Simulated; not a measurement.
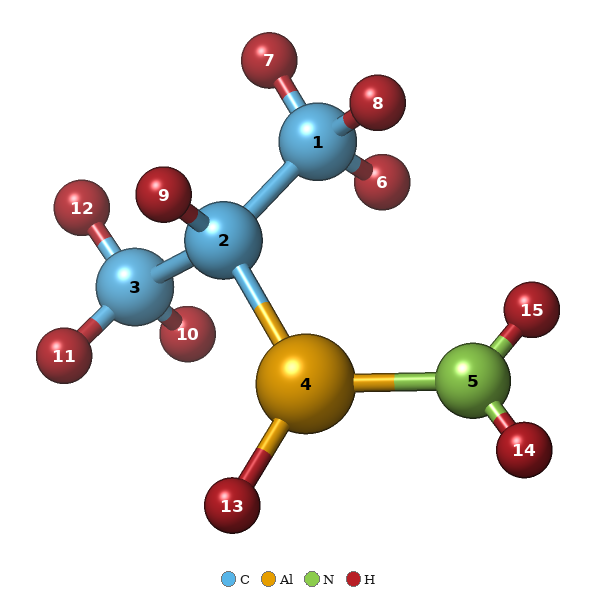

The computed structure is the end point of a PBE-D4/def2-SVP optimisation. No frequency run is at hand to confirm it as a minimum.

### Describe the coordination of atom 5.

N5 has 3 neighbours (Al4 at 1.79, H14 at 1.02, H15 at 1.02 Å); the arrangement is trigonal planar.

### How are the neighbours of atom 3 arranged?

C3 has 4 neighbours (C2 at 1.54, H10 at 1.11, H11 at 1.11, H12 at 1.11 Å); the arrangement is tetrahedral.

### How are the neighbours of atom 2 arranged?

C2 has 4 neighbours (C1 at 1.54, C3 at 1.54, Al4 at 1.99, H9 at 1.12 Å); the arrangement is tetrahedral.

### What is the geometry at C1?

C1 has 4 neighbours (C2 at 1.54, H6 at 1.11, H7 at 1.11, H8 at 1.11 Å); the arrangement is tetrahedral.

### What is the dihedral angle C3–C2–Al4–N5?

131° in size, that is anticlinal.

Timing: the run behind this (15 atoms in its input) took 21 s (wall time) on 2 threads of AMD EPYC 7R13. The host was shared, so the time is rough. The program was a development build.
